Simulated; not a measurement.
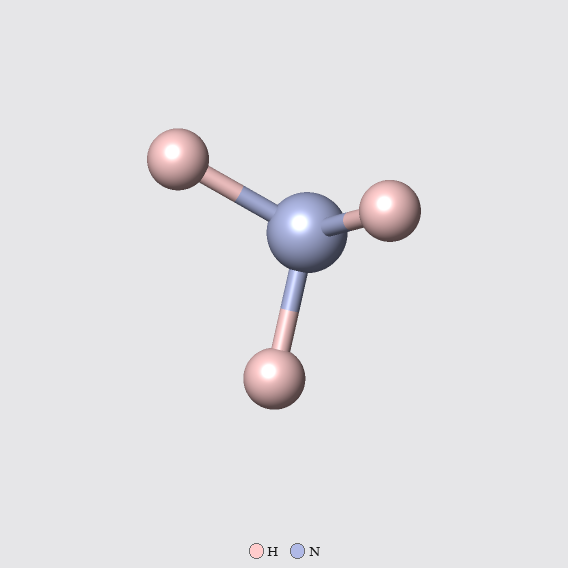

Harmonic vibrations computed with RKS PBE0-D4/def2-TZVP at a stationary point of the same level.

> How many imaginary frequencies does it have?

A minimum: no imaginary frequency, and the lowest mode lies at 1030 cm⁻¹.

> How many vibrational modes are there, and where do they lie?

6 modes: 1030, 1669, 1670, 3502, 3631, 3631 cm⁻¹.

The PBE0-D4/def2-TZVP vibrational analysis behind this (4 atoms in its input) needed 2 s of wall time on 4 threads of Arm Neoverse V2. The host was shared, and the program was a development build.
